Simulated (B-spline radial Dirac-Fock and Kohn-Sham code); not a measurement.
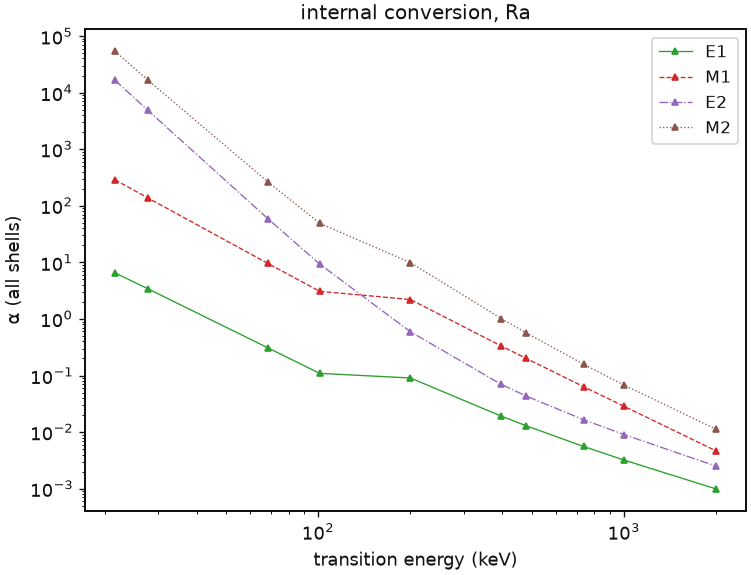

Fig. 1. Total internal conversion coefficients against transition energy, at the marked points and joined by straight lines (also across edges). The total sums all shells and leaves out internal pair formation. The figure is for radium (Z = 88). The calculation used a Dirac–Hartree–Slater potential of the neutral atom, no hole, surface-current nucleus (a radial B-spline solver).

Describe what the figure shows.

E1 goes from 6.54 at 21.6 keV to 9.90 × 10⁻⁴ at 2000 keV; M1 goes from 288 at 21.6 keV to 0.00465 at 2000 keV; E2 goes from 16600 at 21.6 keV to 0.00250 at 2000 keV; M2 goes from 54100 at 21.6 keV to 0.0112 at 2000 keV.
